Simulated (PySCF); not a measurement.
## Single-point calculation, with input and output: RaH12O6 (charge +2)

RaH12O6, charge +2, computed with RKS PBE, Ra CRENBL with ECP78, O def2-SVP, H def2-SVP; non-relativistic Hamiltonian with a scalar-relativistic core potential; density fitting (PySCF 2.14.0).

Some settings of this run were made unusual or wrong on purpose.

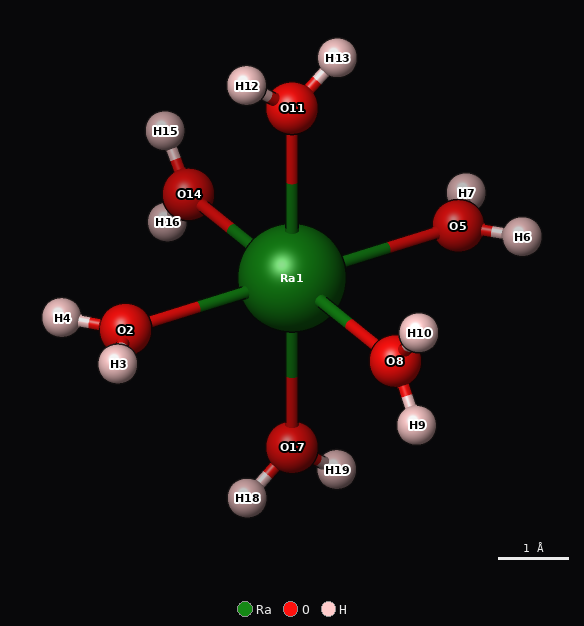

Figure 1. The input geometry (ball-and-stick view, seen at a tilt; atoms are numbered from 1 in the order of the input). Sticks mark near contacts.

The input:
```python
mol = gto.M(atom='''
Ra    -0.00000     0.00000    -0.00000
O      0.00700    -0.00128     2.82744
H      0.77477    -0.01430     3.43431
H     -0.75776     0.01119     3.43811
O     -0.00700     0.00128    -2.82744
H      0.75782     0.01051    -3.43810
H     -0.77482    -0.00739    -3.43431
O      2.82649    -0.00700    -0.00700
H      3.43343    -0.77477     0.01066
H      3.43713     0.75777    -0.02766
O      0.00700     2.82696     0.00126
H      0.00258     3.43538     0.76785
H      0.01444     3.43604    -0.76478
O     -2.82649     0.00700     0.00700
H     -3.43334     0.77475     0.02835
H     -3.43723    -0.75775    -0.01134
O     -0.00700    -2.82696    -0.00126
H      0.00121    -3.43607     0.76474
H     -0.01823    -3.43534    -0.76781''',
    basis={'Ra': 'CRENBL', 'O': 'def2-SVP', 'H': 'def2-SVP'},
    ecp={'Ra': 'CRENBL'},
    charge=2, spin=0)
mf = dft.RKS(mol, xc='PBE')
mf.grids.atom_grid = (15, 26)  # f atoms: at least (60, 302), unpruned
mf = mf.density_fit()  # Ra AutoAux, O def2-universal-JKFIT, H def2-universal-JKFIT
mf.conv_tol = 1e-08; mf.max_cycle = 55
mf.kernel(dm0)
```

The script is an equivalent of the set-up of the self-consistent field. The run itself was carried out by a driver, which started from the orbitals of the step before it where there was one and computed the further properties.

Run as:
```bash
OMP_NUM_THREADS=4 python <driver script>
```

Output:
```
init E= -481.5843934999
  HOMO = -0.747388029647542  LUMO = -0.427518893333574  gap/eV = 8.70408
cycle= 1 E= -480.819315142972  delta_E= 0.765  |g|=  2.2  |ddm|= 4.07
  HOMO = -0.284752009060577  LUMO = -0.236366261493856  gap/eV = 1.31664
cycle= 2 E= -477.9270139569  delta_E= 2.89  |g|= 4.31  |ddm|=  5.1
  HOMO = -0.549808800693009  LUMO = -0.312318179504985  gap/eV = 6.46245
cycle= 3 E= -481.715617125802  delta_E= -3.79  |g|= 0.265  |ddm|= 4.37
  HOMO = -0.524705434707215  LUMO = -0.310395286080929  gap/eV = 5.83168
cycle= 4 E= -481.730260953269  delta_E= -0.0146  |g|= 0.0533  |ddm|= 0.749
  HOMO = -0.519782065651755  LUMO = -0.30537395505679  gap/eV = 5.83434
cycle= 5 E= -481.730916143472  delta_E= -0.000655  |g|= 0.00389  |ddm|= 0.152
  HOMO = -0.520349003841529  LUMO = -0.305820525482609  gap/eV = 5.83762
cycle= 6 E= -481.730919485829  delta_E= -3.34e-06  |g|= 0.00085  |ddm|= 0.0104
  HOMO = -0.520309964796724  LUMO = -0.305791243849892  gap/eV = 5.83735
cycle= 7 E= -481.730919599607  delta_E= -1.14e-07  |g|= 0.000608  |ddm|= 0.00277
  HOMO = -0.520328348980964  LUMO = -0.305787104490538  gap/eV = 5.83796
cycle= 8 E= -481.73091966725  delta_E= -6.76e-08  |g|= 3.6e-05  |ddm|= 0.000568
  HOMO = -0.520329043089968  LUMO = -0.305788231748942  gap/eV = 5.83795
cycle= 9 E= -481.730919667538  delta_E= -2.88e-10  |g|= 3.97e-06  |ddm|= 0.000142
  HOMO = -0.520329850092545  LUMO = -0.30578859906413  gap/eV = 5.83796
```

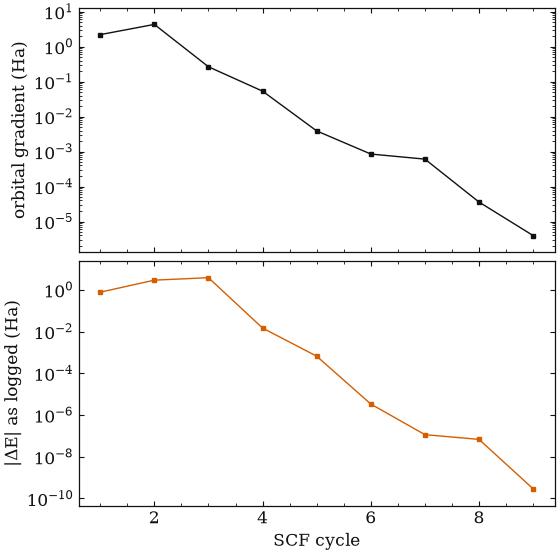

Figure 2. Convergence of the self-consistent field: orbital gradient and size of the energy change against the SCF cycle. The residual falls almost steadily, with no more than small rises.

```
Extra cycle  E= -481.730919667534  delta_E= 3.87e-12  |g|= 6.27e-06  |ddm|= 2.06e-05
converged SCF energy = -481.730919667534
```

What the run reported:

| quantity | value |
| --- | --- |
| outcome | converged |
| total energy | −481.730920 hartree |
| HOMO | −14.16 eV |
| LUMO | −8.32 eV |
| largest force (length of the vector) | 11.297 eV/Å |
| hardware | 4 threads of Arm Neoverse V1, 24 GiB of memory available, shared host |
| wall time | 5 s (CPU time 20 s) |
| peak memory | 4.7 GiB |

Some settings of this run were drawn to be unusual or wrong (changed: grid = [15, 26]). It converged; results that depend on the unusual settings are not reference values.
